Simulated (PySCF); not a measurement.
## Run report: C3H9BO2Si, NMR shielding calculation

The run: NMR shielding calculation of C3H9BO2Si, SMILES C=CBO[SiH2]OC. Method and program: GIAO PBE0/def2-SVPD NMR shielding, non-relativistic, gas phase (PySCF 2.14.0).

The geometry comes from this level: GFN2-xTB. Figures and captions count atoms from 1; the log counts them from 0 in places.

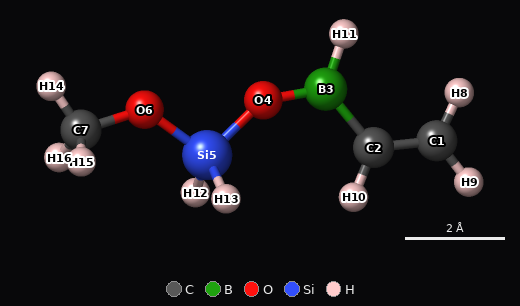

*The structure (ball-and-stick view, seen at a tilt; atoms are numbered from 1 in the order of the input).*

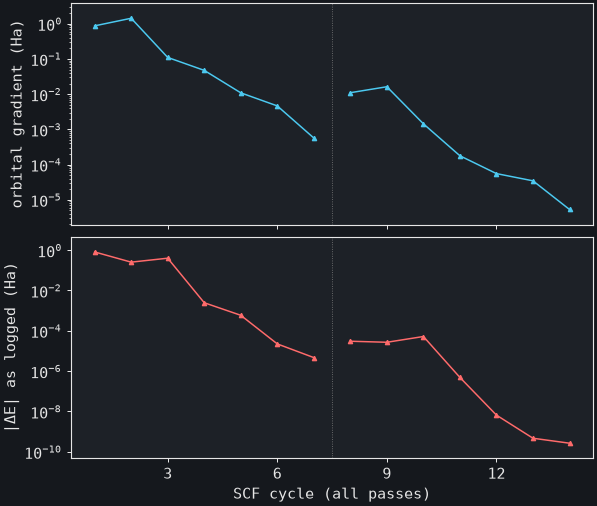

*Convergence of the self-consistent field: orbital gradient and size of the energy change against the SCF cycle. The dotted line marks the change from a coarse to the final integration grid.*

The first 7 cycles use a coarse grid, the final grid takes over at cycle 8, and the field converges after 14 cycles in all.

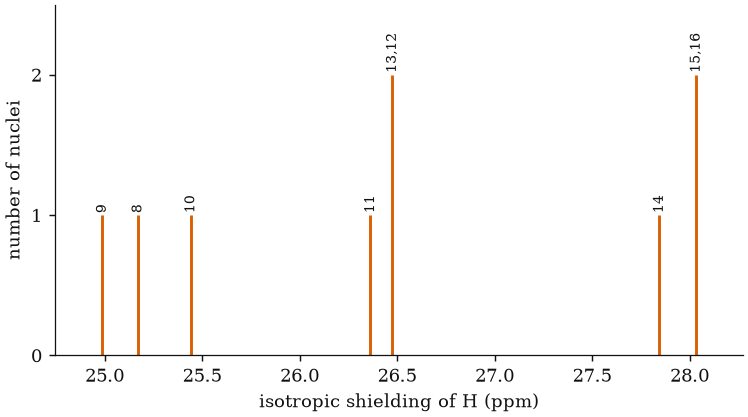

*Isotropic shieldings of the hydrogen nuclei in this fixed geometry, labelled by atom number; shielding grows to the right, so chemical shift grows to the left.*

The least shielded is H9 (25.0 ppm), the most shielded H16 (28.0 ppm).

The input that produced these results follows, with the program's output.

## Input file
```
{"job": {"kind": "nmr", "xc": "PBE0", "basis": "def2-SVPD", "pop": false}, "charge": 0, "multiplicity": 1}
C      3.823098     0.025568    -0.049081
C      2.509129     0.048350    -0.249632
B      1.433170    -0.173298     0.863642
O      0.141167    -0.134149     0.578687
Si    -0.964498     0.071307    -0.569024
O     -2.331832    -0.104034     0.271819
C     -3.637739    -0.028909    -0.199739
H      4.233985    -0.154641     0.931587
H      4.542935     0.182440    -0.838915
H      2.149734     0.233949    -1.257517
H      1.746688    -0.379219     1.980488
H     -0.853937     1.414034    -1.146298
H     -0.826701    -0.962821    -1.598625
H     -4.314014    -0.193716     0.639638
H     -3.820270    -0.788499    -0.964059
H     -3.838513     0.952580    -0.636650
```

The first line tells a small driver script what to run in PySCF; the rest is the geometry in Å.

Run as:
```bash
OMP_NUM_THREADS=1 python <driver script> task.json out
```

## Log
```
coarse grid: 13720 points
cycle   1  E = -583.6054160183  dE =  8.153e-01  |g| = 8.689e-01  |ddm| = 7.288e+00
cycle   2  E = -583.3506882588  dE =  2.547e-01  |g| = 1.429e+00  |ddm| = 2.911e+00
cycle   3  E = -583.7505376153  dE = -3.998e-01  |g| = 1.103e-01  |ddm| = 1.809e+00
cycle   4  E = -583.7530075465  dE = -2.470e-03  |g| = 4.738e-02  |ddm| = 2.682e-01
cycle   5  E = -583.7535960135  dE = -5.885e-04  |g| = 1.091e-02  |ddm| = 9.014e-02
cycle   6  E = -583.7536183923  dE = -2.238e-05  |g| = 4.637e-03  |ddm| = 1.966e-02
cycle   7  E = -583.7536230804  dE = -4.688e-06  |g| = 5.688e-04  |ddm| = 6.585e-03
final grid: 127528 points
cycle   8  E = -583.8441946316  dE = -3.038e-05  |g| = 1.101e-02  |ddm| = 1.376e-01
cycle   9  E = -583.8441676489  dE =  2.698e-05  |g| = 1.624e-02  |ddm| = 3.762e-02
cycle  10  E = -583.8442197493  dE = -5.210e-05  |g| = 1.439e-03  |ddm| = 2.078e-02
cycle  11  E = -583.8442202335  dE = -4.842e-07  |g| = 1.779e-04  |ddm| = 2.165e-03
cycle  12  E = -583.8442202400  dE = -6.546e-09  |g| = 5.556e-05  |ddm| = 4.724e-04
cycle  13  E = -583.8442202405  dE = -4.675e-10  |g| = 3.464e-05  |ddm| = 1.561e-04
cycle  14  E = -583.8442202407  dE = -2.653e-10  |g| = 5.322e-06  |ddm| = 5.216e-05
converged SCF energy = -583.8442202407

GIAO shielding tensors (ppm)
atom      isotropic    diamagn.    paramagn.     s11        s22        s33       span
  0 C       52.460     292.969    -240.510    -68.574     46.336    179.617    248.190
  1 C       54.790     246.247    -191.456    -55.933     44.583    175.721    231.655
  2 B       66.111     219.854    -153.743     36.964     57.894    103.475     66.510
  3 O      168.819     417.330    -248.511     76.611    129.351    300.494    223.883
  4 Si     448.488     893.439    -444.951    426.466    434.670    484.327     57.861
  5 O      327.072     383.776     -56.704    301.997    316.203    363.015     61.018
  6 C      147.198     240.436     -93.238    121.938    125.627    194.030     72.092
  7 H       25.170      29.474      -4.305     21.273     25.732     28.504      7.231
  8 H       24.987      27.084      -2.097     21.493     25.230     28.238      6.745
  9 H       25.440      39.161     -13.721     20.765     25.624     29.932      9.167
 10 H       26.362      27.398      -1.036     24.921     26.943     27.223      2.303
 11 H       26.476      33.294      -6.818     23.310     25.095     31.023      7.713
 12 H       26.473      33.136      -6.664     23.304     25.094     31.020      7.716
 13 H       27.843      28.165      -0.322     23.732     25.975     33.823     10.090
 14 H       28.032      27.747       0.285     23.958     25.948     34.191     10.233
 15 H       28.033      27.871       0.162     23.959     25.949     34.190     10.231
```

## Summary

```tsv
quantity	value
outcome	converged
total energy	−583.844220 hartree
HOMO	−8.14 eV
LUMO	−1.25 eV
dipole moment	1.84 D
isotropic shielding, C	52.5 to 147.2 ppm
isotropic shielding, B	66.1 ppm
isotropic shielding, O	168.8 to 327.1 ppm
isotropic shielding, Si	448.5 ppm
isotropic shielding, H	25.0 to 28.0 ppm
hardware	1 CPU thread, shared host
wall time	47 s
peak memory	0.85 GiB
```

Hardware: one thread of Arm Neoverse N1. The machine was shared with other jobs.
